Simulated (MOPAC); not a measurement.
# Frequency calculation, with input and output: BN₂H₅ (part 1 of 2)

BN₂H₅, SMILES NBN, computed with PM6-DH+, closed shell, dispersion DH+ (MOPAC 23.2.5).

The geometry was optimised with PM6-DH+.

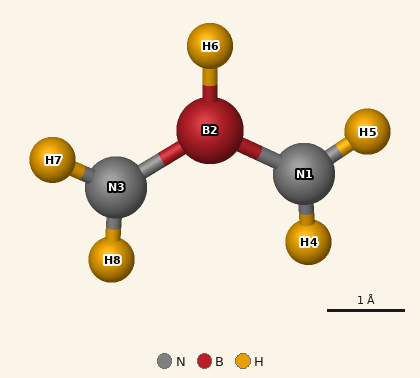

Fig. 1: The structure as given in the input (ball-and-stick view, seen at a tilt; atoms are numbered from 1 in the order of the input). Bond lengths as drawn: B–H 1.19 Å, B–N 1.43 Å and H–N 0.99 Å.

## Input file (input.mop)
```
PM6-DH+ THERMO(200,600,200) FORCE AUX(PRECISION=9) THREADS=1
BH5N2 frequencies

N     -0.956576 1     0.516030 1    -0.613675 1
B      0.206821 1     0.407557 1     0.210240 1
N      0.835362 1    -0.858668 1     0.423699 1
H     -1.414751 1    -0.263546 1    -1.022976 1
H     -1.444658 1     1.378161 1    -0.682957 1
H      0.657972 1     1.383784 1     0.724889 1
H      1.694425 1    -0.916021 1     0.918725 1
H      0.545733 1    -1.698087 1    -0.019732 1
```

Machine: 1 thread of Arm Neoverse V1, 24 GiB of memory available, shared host.

Run as:
```bash
mopac input.mop
```

## The program's output
```
MOPAC v23.2.5
PM6-DH+ CALCULATION RESULTS

 *  PM6-DH+    - CORRECT DISPERSION AND HYDROGEN BOND TERMS USING PM6-DH+
 *  FORCE      - FORCE CALCULATION SPECIFIED
 *  THREADS=1  - MULTI-THREADING NOT USED
 *  AUX        - OUTPUT AUXILIARY INFORMATION
 *  THERMO     - THERMODYNAMIC QUANTITIES TO BE CALCULATED
PM6-DH+ THERMO(200,600,200) FORCE AUX(PRECISION=9) THREADS=1
 BH5N2 frequencies

   ATOM   CHEMICAL          X               Y               Z
  NUMBER   SYMBOL      (ANGSTROMS)     (ANGSTROMS)     (ANGSTROMS)

     1       N         -0.95657600  *   0.51603000  *  -0.61367500  *
     2       B          0.20682100  *   0.40755700  *   0.21024000  *
     3       N          0.83536200  *  -0.85866800  *   0.42369900  *
     4       H         -1.41475100  *  -0.26354600  *  -1.02297600  *
     5       H         -1.44465800  *   1.37816100  *  -0.68295700  *
     6       H          0.65797200  *   1.38378400  *   0.72488900  *
     7       H          1.69442500  *  -0.91602100  *   0.91872500  *
     8       H          0.54573300  *  -1.69808700  *  -0.01973200  *

          CARTESIAN COORDINATES

    NO.       ATOM           X           Y           Z

     1         N         -0.9566      0.5160     -0.6137
     2         B          0.2068      0.4076      0.2102
     3         N          0.8354     -0.8587      0.4237
     4         H         -1.4148     -0.2635     -1.0230
     5         H         -1.4447      1.3782     -0.6830
     6         H          0.6580      1.3838      0.7249
     7         H          1.6944     -0.9160      0.9187
     8         H          0.5457     -1.6981     -0.0197

 "Third-Generation Hydrogen-Bonding Corrections for Semiempirical QM Methods and Force Fields"

           Empirical Formula: H5 N2 B  =     8 atoms

      MOLECULAR POINT GROUP   :   C2v

      RHF CALCULATION, NO. OF DOUBLY OCCUPIED LEVELS = 9

          HEAT OF FORMATION =     -38.198926 KCALS/MOLE

          CARTESIAN COORDINATE DERIVATIVES

   NUMBER  ATOM         X            Y            Z

     1       N     -0.030744     0.005779     0.004684
     2       B      0.015484    -0.000241     0.010675
     3       N     -0.038212     0.034469     0.004648
     4       H      0.018095    -0.015052    -0.000130
     5       H     -0.011532     0.012118    -0.011394
     6       H      0.020642    -0.019275     0.002763
     7       H      0.006099     0.000097    -0.011093
     8       H      0.020167    -0.017895    -0.000154

 DIPOLE           X         Y         Z       TOTAL
 POINT-CHG.    -0.093     0.165    -0.002     0.190
 HYBRID        -0.453     0.798    -0.002     0.918
 SUM           -0.547     0.963    -0.004     1.108

          GRADIENT NORM =   0.08173

          MOLECULAR WEIGHT =   43.86

          ROTATIONAL CONSTANTS IN CM(-1)

          A =    1.71227313   B =    0.30291204   C =    0.25753243

           PRINCIPAL MOMENTS OF INERTIA IN UNITS OF 10**(-40)*GRAM-CM**2

          A =       16.3483   B =       92.4121   C =      108.6960

          ORIENTATION OF MOLECULE IN FORCE CALCULATION

    NO.       ATOM         X         Y         Z

     1          N      -1.1766   -0.4449    0.0000
     2          B       0.2531   -0.4449    0.0000
     3          N       0.9837    0.7840    0.0000
     4          H      -1.7261    0.3795   -0.0583
     5          H      -1.6791   -1.2962   -0.0957
     6          H       0.8428   -1.4812    0.0002
     7          H       1.9723    0.7807    0.0942
     8          H       0.5561    1.6779    0.0577

    FIRST DERIVATIVES WILL BE USED IN THE CALCULATION OF SECOND DERIVATIVES

          ESTIMATED TIME TO COMPLETE CALCULATION =        0.00 SECONDS

    FOR POINT-GROUP C2v  THERE ARE   4 UNIQUE SYMMETRY FUNCTIONS.

 STEP:   1 TIME =     0.01 SECS, INTEGRAL =      0.01 TIME LEFT: 172799.99
 STEP:   2 TIME =     0.00 SECS, INTEGRAL =      0.01 TIME LEFT: 172799.99
 STEP:   3 TIME =     0.00 SECS, INTEGRAL =      0.01 TIME LEFT: 172799.99
 STEP:   4 TIME =     0.00 SECS, INTEGRAL =      0.01 TIME LEFT: 172799.99
 STEP:   5 TIME =     0.01 SECS, INTEGRAL =      0.02 TIME LEFT: 172799.98
 STEP:   6 TIME =     0.00 SECS, INTEGRAL =      0.02 TIME LEFT: 172799.98
 STEP:   7                       INTEGRAL =      0.02 TIME LEFT: 172799.98
 STEP:   8                       INTEGRAL =      0.02 TIME LEFT: 172799.98
 STEP:   9                       INTEGRAL =      0.02 TIME LEFT: 172799.98
 STEP:  10 TIME =     0.00 SECS, INTEGRAL =      0.02 TIME LEFT: 172799.98
 STEP:  11 TIME =     0.00 SECS, INTEGRAL =      0.02 TIME LEFT: 172799.98
 STEP:  12 TIME =     0.01 SECS, INTEGRAL =      0.02 TIME LEFT: 172799.98
 STEP:  13 TIME =     0.00 SECS, INTEGRAL =      0.02 TIME LEFT: 172799.98
 STEP:  14 TIME =     0.00 SECS, INTEGRAL =      0.02 TIME LEFT: 172799.98
 STEP:  15 TIME =     0.00 SECS, INTEGRAL =      0.02 TIME LEFT: 172799.98
 STEP:  16 TIME =     0.01 SECS, INTEGRAL =      0.03 TIME LEFT: 172799.97
 STEP:  17 TIME =     0.00 SECS, INTEGRAL =      0.03 TIME LEFT: 172799.97
 STEP:  18 TIME =     0.00 SECS, INTEGRAL =      0.03 TIME LEFT: 172799.97
 STEP:  19                       INTEGRAL =      0.03 TIME LEFT: 172799.97
 STEP:  20                       INTEGRAL =      0.03 TIME LEFT: 172799.97
 STEP:  21                       INTEGRAL =      0.03 TIME LEFT: 172799.97
 STEP:  22                       INTEGRAL =      0.03 TIME LEFT: 172799.97
 STEP:  23                       INTEGRAL =      0.03 TIME LEFT: 172799.97
 STEP:  24                       INTEGRAL =      0.03 TIME LEFT: 172799.97

(To convert to Hartree/Bohr^2, multiply by (10^(-21) x N x a0^2)/(4.184 x 627.51) =  0.0642)

           FORCE MATRIX IN MILLIDYNES/ANGSTROM

                  N  1       B  2       N  3       H  4       H  5       H  6
 ------------------------------------------------------------------------------
     N    1  12.215534
     B    2   5.160799  12.679709
     N    3   1.065278   5.161562  12.215534
     H    4   4.179131   0.499146   0.051283   4.671758
     H    5   4.182947   0.532453   0.092505   0.577875   4.672265
     H    6   0.469419   4.173478   0.469563   0.104810   0.023968   4.686758
     H    7   0.092546   0.532491   4.182878   0.017025   0.041321   0.023948
     H    8   0.051191   0.498838   4.179111   0.016520   0.017038   0.104820

                  H  7       H  8
 ------------------------------
     H    7   4.672265
     H    8   0.577875   4.671758

          HEAT OF FORMATION =     -38.198926 KCALS/MOLE

          ZERO POINT ENERGY      37.245 KCAL/MOL

           NORMAL COORDINATE ANALYSIS (Total motion = 1 Angstrom)

   Root No.       1         2         3         4         5         6         7         8

                 1 A2      1 B1      1 A1      2 A2      2 B1      3 B1      1 B2      2 A1

                 262.9     408.1     409.4     505.8     534.2     859.8     864.4     957.8

           1    0.0005    0.0005   -0.0426   -0.0000   -0.0001    0.0000   -0.0047   -0.0623
           2    0.0003    0.0003   -0.0501   -0.0000   -0.0000   -0.0006    0.0264   -0.0441
           3   -0.0468   -0.0483   -0.0006    0.0016    0.0109    0.0074    0.0008   -0.0005
           4    0.0000   -0.0005   -0.0421    0.0000    0.0007    0.0008    0.0090    0.0096
           5   -0.0000   -0.0003    0.0740   -0.0000    0.0004    0.0005    0.0051   -0.0169
           6    0.0000    0.0493    0.0000   -0.0000   -0.0629   -0.0959   -0.0024    0.0000
           7   -0.0005    0.0005    0.0648    0.0000   -0.0001   -0.0005    0.0203    0.0697
           8   -0.0003    0.0003    0.0111    0.0000   -0.0001    0.0003   -0.0175    0.0310
           9    0.0468   -0.0483    0.0005   -0.0016    0.0109    0.0074    0.0008    0.0005
          10   -0.0020   -0.0026   -0.1562   -0.0032    0.0011    0.0019   -0.1706    0.1063
          11   -0.0011   -0.0014   -0.1296   -0.0018    0.0006    0.0010   -0.0940    0.0796
          12    0.1835    0.2518   -0.0019    0.2988   -0.1173    0.1528    0.0030    0.0020
          13   -0.0029   -0.0019    0.0800    0.0021   -0.0033   -0.0033    0.1652   -0.2608
          14   -0.0016   -0.0009   -0.1259    0.0012   -0.0020    0.0019   -0.0835    0.0818
          15    0.2696    0.1652    0.0007   -0.1996    0.3215   -0.0161    0.0000   -0.0016
          16    0.0000    0.0003   -0.0391    0.0000    0.0004   -0.0028   -0.1528    0.0077
          17   -0.0000    0.0001    0.0688   -0.0000    0.0002   -0.0015   -0.0869   -0.0135
          18    0.0000   -0.0201   -0.0001   -0.0000   -0.0376    0.5506   -0.0027    0.0001
          19    0.0029   -0.0018    0.0673   -0.0022   -0.0035   -0.0001    0.0126    0.0629
          20    0.0017   -0.0010   -0.1330   -0.0012   -0.0018   -0.0038    0.1847    0.2660
          21   -0.2696    0.1651   -0.0004    0.1996    0.3215   -0.0161   -0.0000    0.0016
          22    0.0019   -0.0028    0.1912    0.0032    0.0011    0.0019   -0.1680   -0.1228
          23    0.0011   -0.0015    0.0680    0.0018    0.0006    0.0011   -0.0986   -0.0507
          24   -0.1835    0.2518    0.0023   -0.2988   -0.1173    0.1528    0.0030   -0.0021

   Root No.       9        10        11        12        13        14        15        16

                 2 B2      3 A1      3 B2      4 B2      4 A1      5 B2      5 A1      6 B2

                1099.2    1218.6    1405.2    1594.9    1603.6    2846.8    2847.8    2859.8

           1   -0.0356    0.0593   -0.0612   -0.0348    0.0338    0.0000    0.0015   -0.0167
           2    0.0290   -0.0332   -0.0119   -0.0031   -0.0003   -0.0272    0.0247    0.0009
           3    0.0003    0.0005   -0.0010    0.0002   -0.0007   -0.0010   -0.0006   -0.0000
           4    0.0044   -0.0659    0.1754    0.0223   -0.0048   -0.0015    0.0030   -0.0014
           5    0.0025    0.1158    0.0998    0.0127    0.0085   -0.0008   -0.0053   -0.0008
           6   -0.0012   -0.0000    0.0032   -0.0013    0.0000    0.0023    0.0000   -0.0004
           7    0.0067   -0.0018   -0.0415   -0.0204   -0.0170   -0.0229   -0.0224   -0.0078
           8   -0.0455   -0.0680   -0.0465   -0.0283   -0.0292    0.0137    0.0116   -0.0148
           9    0.0003   -0.0005   -0.0010    0.0002    0.0007   -0.0011    0.0006   -0.0000
          10   -0.1069    0.2173   -0.0867    0.1847   -0.1826   -0.1309    0.1104    0.1332
          11   -0.0248    0.0822   -0.0231    0.1318   -0.1336    0.1813   -0.1504   -0.2145
          12    0.0017    0.0028   -0.0029    0.0065   -0.0039   -0.0057   -0.0005    0.0011
          13    0.0648   -0.0488   -0.1845    0.1744   -0.1918    0.1343   -0.1272    0.1091
          14   -0.0328    0.0442    0.0712   -0.1151    0.1244    0.2088   -0.2020    0.2017
          15   -0.0003   -0.0002   -0.0011    0.0003   -0.0031    0.0041   -0.0039    0.0022
          16    0.4676   -0.0664   -0.0855   -0.0283   -0.0061   -0.0005   -0.0420   -0.0004
          17    0.2660    0.1167   -0.0487   -0.0161    0.0107   -0.0013    0.0738   -0.0002
          18    0.0025    0.0000    0.0013   -0.0056    0.0001    0.0077    0.0000   -0.0014
          19    0.0050   -0.0131   -0.0331   -0.0098   -0.0090    0.2432    0.2430    0.2290
          20    0.0725    0.0646   -0.1950    0.2085    0.2287    0.0086    0.0063   -0.0093
          21   -0.0003    0.0002   -0.0011    0.0002    0.0031    0.0040    0.0039    0.0021
          22   -0.0760   -0.1817   -0.0642    0.2075    0.2083    0.0875    0.0744   -0.1163
          23   -0.0792   -0.1448   -0.0627    0.0913    0.0888   -0.2017   -0.1754    0.2241
          24    0.0017   -0.0029   -0.0028    0.0064    0.0038   -0.0057    0.0005    0.0011

   Root No.      17        18

                 6 A1      7 A1

                2867.8    2907.1

           1    0.0175   -0.0003
           2   -0.0026   -0.0077
           3   -0.0005    0.0002
           4   -0.0005    0.0304
           5    0.0008   -0.0535
           6   -0.0000    0.0000
           7   -0.0067    0.0068
           8   -0.0164   -0.0037
           9    0.0005   -0.0002
          10   -0.1414   -0.0392
          11    0.2244    0.0506
          12   -0.0009    0.0001
          13   -0.0997    0.0395
          14   -0.1867    0.0514
          15   -0.0034    0.0011
          16    0.0048   -0.3290
          17   -0.0085    0.5784
          18   -0.0000   -0.0000
          19    0.2115   -0.0644
          20   -0.0097   -0.0076
          21    0.0034   -0.0011
          22   -0.1206   -0.0234
          23    0.2362    0.0595
          24    0.0009   -0.0001

           MASS-WEIGHTED COORDINATE ANALYSIS (NORMAL COORDINATES)

   Root No.       1         2         3         4         5         6         7         8

                 1 A2      1 B1      1 A1      2 A2      2 B1      3 B1      1 B2      2 A1

                 262.9     408.1     409.4     505.8     534.2     859.8     864.4     957.8

           1    0.0037    0.0039   -0.2763   -0.0001   -0.0009    0.0001   -0.0394   -0.3919
           2    0.0021    0.0022   -0.3244   -0.0000   -0.0003   -0.0033    0.2218   -0.2774
           3   -0.3333   -0.3448   -0.0036    0.0115    0.0767    0.0409    0.0067   -0.0034
           4    0.0001   -0.0032   -0.2396    0.0000    0.0042    0.0041    0.0667    0.0532
           5   -0.0001   -0.0021    0.4212   -0.0001    0.0024    0.0023    0.0379   -0.0936
           6    0.0000    0.3091    0.0001   -0.0000   -0.3880   -0.4679   -0.0176    0.0001
           7   -0.0037    0.0034    0.4200    0.0001   -0.0007   -0.0028    0.1705    0.4388
           8   -0.0020    0.0021    0.0717    0.0001   -0.0006    0.0018   -0.1472    0.1951
           9    0.3333   -0.3448    0.0033   -0.0115    0.0767    0.0408    0.0067    0.0034
          10   -0.0037   -0.0049   -0.2714   -0.0063    0.0022    0.0029   -0.3848    0.1794
          11   -0.0021   -0.0027   -0.2252   -0.0035    0.0012    0.0016   -0.2120    0.1344
          12    0.3508    0.4822   -0.0033    0.5879   -0.2212    0.2277    0.0067    0.0034
          13   -0.0056   -0.0036    0.1390    0.0042   -0.0062   -0.0049    0.3727   -0.4403
          14   -0.0031   -0.0017   -0.2187    0.0024   -0.0038    0.0028   -0.1884    0.1382
          15    0.5155    0.3163    0.0011   -0.3927    0.6061   -0.0239    0.0000   -0.0027
          16    0.0000    0.0005   -0.0680    0.0000    0.0007   -0.0041   -0.3447    0.0130
          17   -0.0000    0.0002    0.1195   -0.0000    0.0004   -0.0023   -0.1961   -0.0228
          18    0.0000   -0.0386   -0.0001   -0.0000   -0.0709    0.8202   -0.0061    0.0001
          19    0.0055   -0.0035    0.1170   -0.0042   -0.0065   -0.0001    0.0285    0.1063
          20    0.0032   -0.0019   -0.2312   -0.0023   -0.0033   -0.0057    0.4166    0.4491
          21   -0.5155    0.3163   -0.0007    0.3927    0.6061   -0.0239   -0.0000    0.0027
          22    0.0037   -0.0053    0.3323    0.0063    0.0021    0.0028   -0.3789   -0.2073
          23    0.0021   -0.0029    0.1182    0.0035    0.0012    0.0017   -0.2224   -0.0856
          24   -0.3509    0.4822    0.0040   -0.5878   -0.2212    0.2277    0.0067   -0.0035

   Root No.       9        10        11        12        13        14        15        16

                 2 B2      3 A1      3 B2      4 B2      4 A1      5 B2      5 A1      6 B2

                1099.2    1218.6    1405.2    1594.9    1603.6    2846.8    2847.8    2859.8
```

The MOPAC run behind this (8 atoms in its input) took 0.06 s (wall time) on one thread of Arm Neoverse V1. The machine was shared, so the time is rough.
